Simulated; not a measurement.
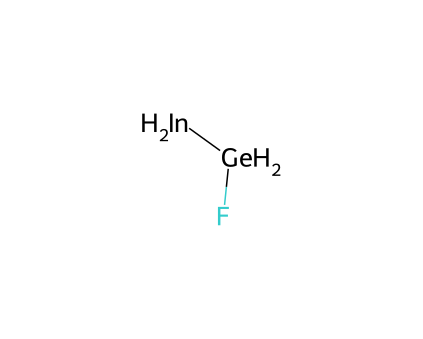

2D structure.

**Write the SMILES.**

[F][GeH2][InH2]

**Give the formula, hydrogens included.**

FGeH4In.

**An optimisation with PBE0-D4/def2-TZVP gave a structure of which point group?**

Cs.

The parts below concern this one geometry. Atoms keep their numbers from picture to picture. Computed geometry: PBE0-D4/def2-TZVP optimisation.

Levels of theory compared

Program: an electronic-structure code.

At this fixed geometry, give HOMO energy (eV), dipole (D), HOMO–LUMO gap (eV) at these levels: B3LYP-D4/def2-TZVPP; PBE-D4/def2-TZVPP; r2SCAN-D4/def2-TZVPP; ωB97M-V/def2-TZVPP.

| level | HOMO energy (eV) | dipole (D) | HOMO–LUMO gap (eV) |
| --- | --- | --- | --- |
| B3LYP-D4/def2-TZVPP | −7.34 | 2.35 | 4.69 |
| PBE-D4/def2-TZVPP | −6.43 | 2.18 | 3.34 |
| r2SCAN-D4/def2-TZVPP | −6.71 | 2.27 | 3.85 |
| ωB97M-V/def2-TZVPP | −9.54 | 2.38 | 8.71 |

Charges

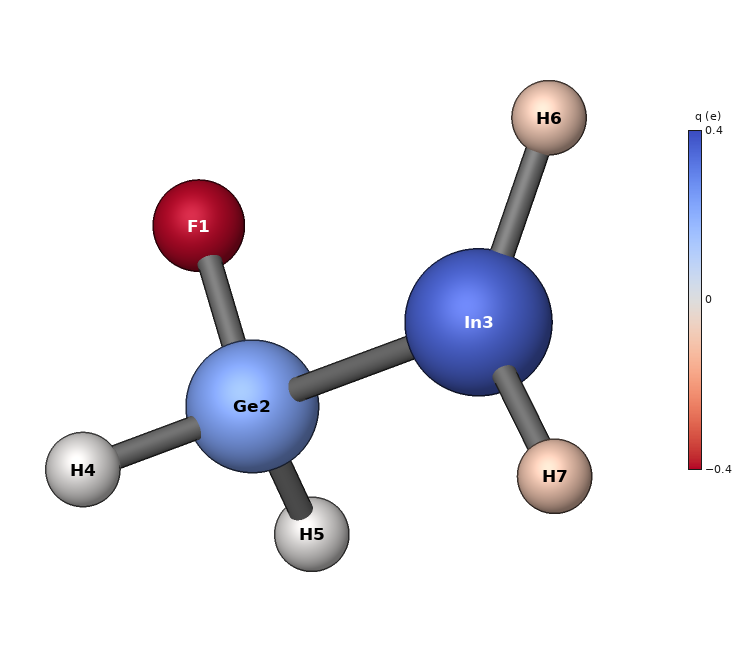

Atoms are coloured by their Mulliken charges. Level of theory: RKS PBE0-D4/def2-TZVP, core potentials on In.

Give the Mulliken charges atom by atom.

```
atom  value (e)
  F1      −0.40
 Ge2       0.22
 In3       0.36
  H4       0.00
  H5       0.00
  H6      −0.08
  H7      −0.09
```

Vibrations

Harmonic vibrations computed with RKS PBE0-D4/def2-TZVP, core potentials on In at a stationary point of the same level.

**List the wavenumbers.**

15 modes: 70, 112, 207, 317, 330, 506, 587, 668, 671, 764, 861, 1806, 1828, 2108, 2119 cm⁻¹.

Mulliken values depend strongly on the basis set and can even reverse the polarity of a bond.

Wall times with 7 atoms in the input: PBE-D4/def2-TZVPP single point, 4 s; r2SCAN-D4/def2-TZVPP single point, 8 s; B3LYP-D4/def2-TZVPP single point, 9 s; wB97M-V/def2-TZVPP single point, 21 s; PBE0-D4/def2-TZVP relaxation, 90 s; PBE0-D4/def2-TZVP vibrational analysis, 2.5 min. They ran on 2 threads of Arm Neoverse V1. The times give a sense of scale, and aren't a controlled comparison. The hosts were shared, and the program was a development build.
